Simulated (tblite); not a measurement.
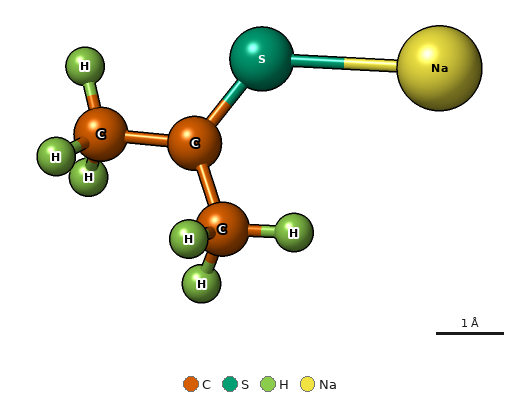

The input geometry (ball-and-stick view, seen at a tilt). Sticks mark near contacts. Bond lengths as drawn: C–C 1.48 Å, C–H 1.09 Å, C–S 1.64 Å and Na–S 2.78 Å.

**Frequency calculation of C$_{3}$H$_{6}$NaS (charge +1)**

- system: C$_{3}$H$_{6}$NaS, charge +1
- method: GFN2-xTB harmonic vibrations, gas phase (tblite 0.8.0)

Input
```
{"job": {"kind": "ir", "xc": "GFN2-xTB", "basis": "xTB"}, "charge": 1, "multiplicity": 1}
C     -1.273839    -0.240174     0.619137
C     -0.255300    -0.022873    -0.431136
C      1.165684    -0.100131    -0.032633
S     -0.745022     0.290369    -1.963443
H     -1.059874     0.368604     1.497694
H     -1.241585    -1.280995     0.948491
H     -2.275687    -0.023212     0.256763
H      1.839277    -0.057870    -0.892257
H      1.397499     0.727839     0.640672
H      1.351095    -1.013670     0.533136
Na     1.075509     0.700145    -4.024676
```

The first line tells a small driver script what to run in tblite; the rest is the geometry in Å.

Run on 1 CPU thread, shared host.

Launched with:
```bash
OMP_NUM_THREADS=1 python <driver script> task.json out
```

Output
```
mode    cm-1     km/mol
  1      40.0      0.17
  2      60.3     16.27
  3      64.5     13.39
  4     101.9     20.83
  5     112.5      3.82
  6     361.3      0.84
  7     372.4      2.99
  8     414.4      0.80
  9     752.4      0.01
 10     890.5      1.30
 11     952.8      3.74
 12     996.4      6.03
 13    1013.4     26.73
 14    1231.1     77.99
 15    1265.4    223.17
 16    1359.0     58.54
 17    1372.5     59.12
 18    1408.5      1.13
 19    1422.5     18.07
 20    1427.2     26.76
 21    1450.7      2.51
 22    2961.9     11.62
 23    2978.3      1.51
 24    2981.1      5.08
 25    3008.3      4.12
 26    3013.8      4.56
 27    3055.9      5.84
ZPE 209.760  H(298)-E 233.421  G(298)-E 123.613 kJ/mol  S 368.30 J/(mol K)
```

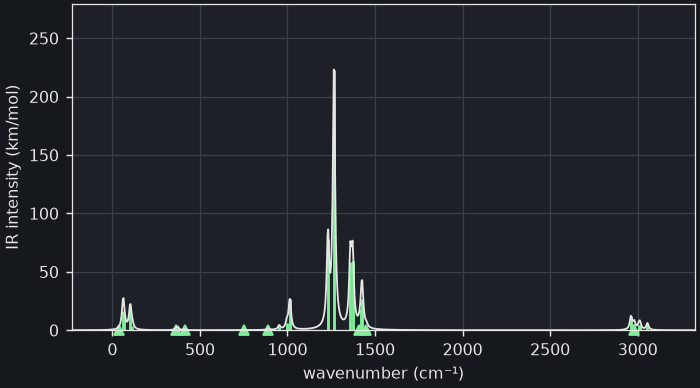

Harmonic infrared spectrum, unscaled: sticks (degenerate modes added up, dark ones marked on the axis) with a Lorentzian envelope of 16 cm⁻¹ full width, scaled to the tallest stick. 27 modes from 40 to 3056 cm⁻¹, none imaginary. The strongest line is at 1265 cm⁻¹ (223 km/mol).

Key numbers

| quantity | value |
| --- | --- |
| outcome | converged |
| total energy | −341.8658 eV |
| zero-point energy | 50.1340 kcal/mol |
| peak memory | 0.39 GiB |

Time and hardware: the GFN2-xTB harmonic vibrations run behind this (11 atoms in its input) took 0.21 s on one thread of Arm Neoverse V2. The machine was shared with other jobs.
